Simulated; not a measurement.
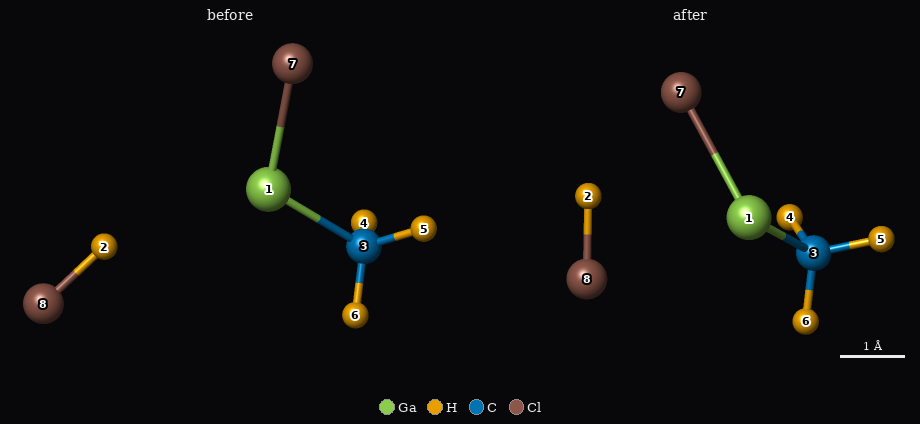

The structure of CH$_{4}$Cl$_{2}$Ga (multiplicity 2) before (left) and after (right) a relaxation, at one scale.

A ball-and-stick model, seen at a tilt.

The run was meant to prepare an end point of a later path (reaction) calculation, from a guessed geometry; whether the relaxed structure still is that end point isn't judged here.

Computed with UKS PBE0-D4/def2-SVP. Set-up: collinear spin; force threshold 0.03 eV/Å; at most 50 steps.

### What changed between the two?

The relaxation stopped without meeting its thresholds, so the last structure isn't shown to be converged. It used up its limit of 50 steps. Over 40 accepted moves (49 points after the start) the energy falls by 31.4 kJ/mol. The largest force component goes from 0.99 to 0.13 eV/Å. The line search rejected the trial steps at points 9, 12, 18, 21, 27, 30, 36, 41 and more of the run, counted from 0. The forces were under the threshold at step 10 (counted from 0), but the run went on from there. The atom that moves furthest after the best rigid fit is Cl8 (1.38 Å). By element the largest moves are Cl 1.38 Å, Ga 0.93 Å, H 0.91 Å, C 0.20 Å. Some distances before and after: Ga1–Cl8 3.986 → 2.846 Å, Ga1–Cl7 2.184 → 2.257 Å, H2–Cl8 1.335 → 1.318 Å. Bond angles that change, for instance: C3–Ga1–Cl7 117.3° → 114.2°. Among other motions, groups turn about Ga1–C3 by about 65°. Cost: 2.1 min on 4 threads of Arm Neoverse V1, on a shared host, peak memory 0.35 GiB.

Limits of the set-up: the start holds two separate molecules, 2.8 Å apart at their closest, whose relative position is a soft coordinate.
